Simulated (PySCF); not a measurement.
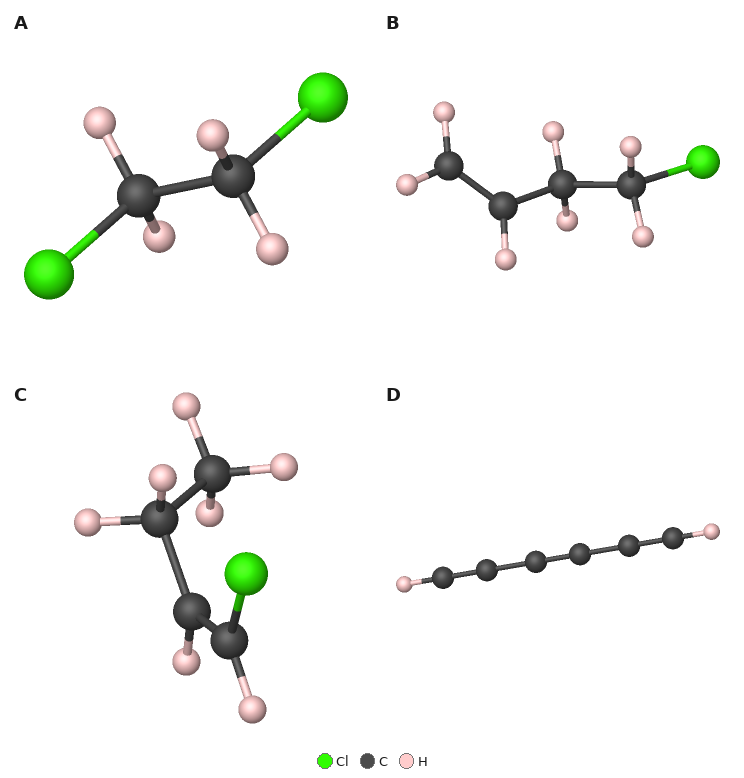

The picture comes from a calculation with PySCF.

Which panel belongs to which SMILES?
(1) C#CC#CC#C
(2) C=CCCCl
(3) ClCCCl
(4) CC/C=C\Cl

A is (3), B is (2), C is (4), D is (1).

Cost: 4 timed runs behind this (inputs of 8 to 12 atoms) took 8.4 to 42 s of wall time each, on one thread (processor not recorded).
